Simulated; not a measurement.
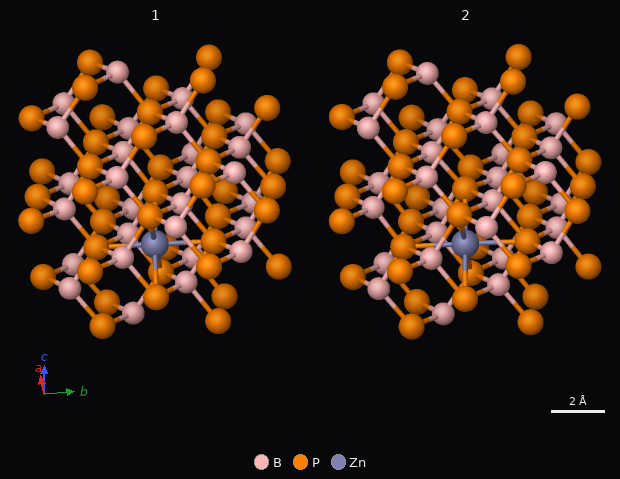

Two geometries of a defect cell of composition B₃₂P₃₂Zn (cell charge +1), drawn at one scale. One is the start of a relaxation, the other its converged end. Style: ball-and-stick. Shown: the atoms within 5.8 Å of the atom that moves most (axes of the cell of the calculation (origin shifted)), from a free direction.

Level of theory: DFT, PBEsol, PAW, plane waves. (plane-wave cutoff 420 eV; k-point mesh 1 × 1 × 1; mesh shifted by (0.25, 0.25, 0.25); collinear spin; atoms relaxed in a fixed cell; force threshold 0.03 eV/Å; at most 80 steps)

Question: Which geometry has the lower energy?

Answer: Structure 2 is the relaxed one. Over 4 accepted moves (5 points after the start) the energy falls by 2.569 eV per cell of the calculation. Largest force component: 3.7 eV/Å at the start, 0.02 eV/Å at the end. The line search rejected the trial step at point 3 of the run. The largest move is that of a P atom, 0.15 Å along +c. Largest moves by element: P 0.15 Å, B 0.14 Å, Zn 0.02 Å. The cell doesn't change. Some distances before and after: B–P 1.922 → 2.065 Å, B–Zn 1.920 → 2.056 Å, P–Zn 2.254 → 2.378 Å, B–P 1.956 → 2.073 Å. Bond angles that change, for instance: B–P–B 107.3° → 115.1°, B–P–B 108.2° → 115.1°, B–P–B 109.5° → 115.1°. Cost: 30 s on 1 × NVIDIA H100 80GB HBM3 with 2 threads of AMD EPYC 7R13 Processor, peak memory 1.2 GiB.

Limits of the set-up: the cell is charged, on a uniform background, and energies carry no finite-size correction.
